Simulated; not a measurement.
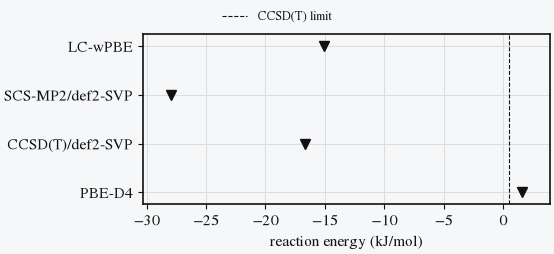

Electronic reaction energy of InGeH₄F ([F][InH][GeH3]) + HF (F) → InHF₂ ([F][InH][F]) + GeH₄ ([GeH4]) (SMILES in brackets) at several levels (functionals in def2-TZVPP unless a basis is named), isolated molecules at PBE0-D4 triple-zeta geometries, minima by their frequencies, no zero-point or thermal terms. The line is frozen-core CCSD(T) at the basis limit (MP2 extrapolated from triple and quadruple zeta, plus CCSD(T) less MP2 in a smaller set). No dispersion term is added to LC-wPBE. The distance of SCS-MP2/def2-SVP and CCSD(T)/def2-SVP to the limit includes basis error. Core potentials past Kr.

> What do zero-point energy and temperature add?

Zero-point change −2.7 kJ/mol; at 298.15 K and 1 bar the CCSD(T) limit plus thermal terms gives an enthalpy of reaction of −5.9 and a free energy of 2.6 kJ/mol (harmonic PBE0-D4 modes, ideal gas).

> Which level comes closest to the line (CCSD(T) limit), and which misses most?

Closest PBE-D4 (1.6 kJ/mol), against 0.5 kJ/mol; farthest SCS-MP2/def2-SVP (−28.0 kJ/mol).

Known limits of this run: no scalar relativity up to krypton; outer-core shells are correlated without core-valence functions, which makes the correlated values less sure; spin-orbit coupling is left out, and with In it can shift these values.
